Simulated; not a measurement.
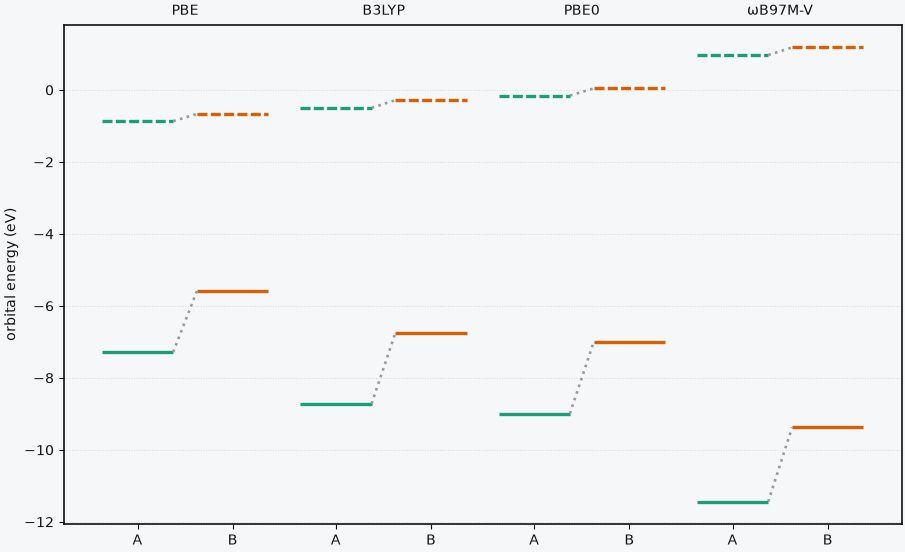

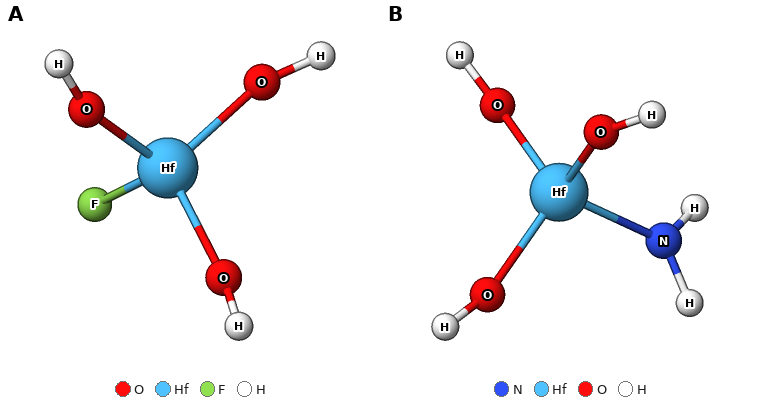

One change: A, HfH₃O₃F (SMILES [OH][Hf]([OH])([OH])[F]), becomes B, HfNH₅O₃ (SMILES [NH2][Hf]([OH])([OH])[OH]). F on Hf is replaced by NH₂. HOMO (solid) and LUMO (dashed) computed in def2-TZVPP at PBE0-D4/def2-TZVP geometries, both minima by their frequencies, gas phase. Empty levels above zero depend strongly on the basis.

What does the change do to HOMO and LUMO?

PBE: the HOMO rises by 1.71 eV, the LUMO rises by 0.20 eV, and the separation goes from 6.42 to 4.91 eV. B3LYP: the HOMO rises by 1.97 eV, the LUMO rises by 0.21 eV, and the separation goes from 8.22 to 6.46 eV. PBE0: the HOMO rises by 1.99 eV, the LUMO rises by 0.20 eV, and the separation goes from 8.84 to 7.04 eV. ωB97M-V: the HOMO rises by 2.06 eV, the LUMO rises by 0.21 eV, and the separation goes from 12.41 to 10.56 eV.

Do the functionals agree on the effect?

They agree on the direction for both levels; the HOMO shift lies between 1.71 and 2.06 eV and the LUMO shift between 0.20 and 0.21 eV, while the separations themselves differ by up to 6.0 eV between functionals.

Note: core potentials past krypton; spin-orbit coupling is left out, and with Hf it can shift these values.
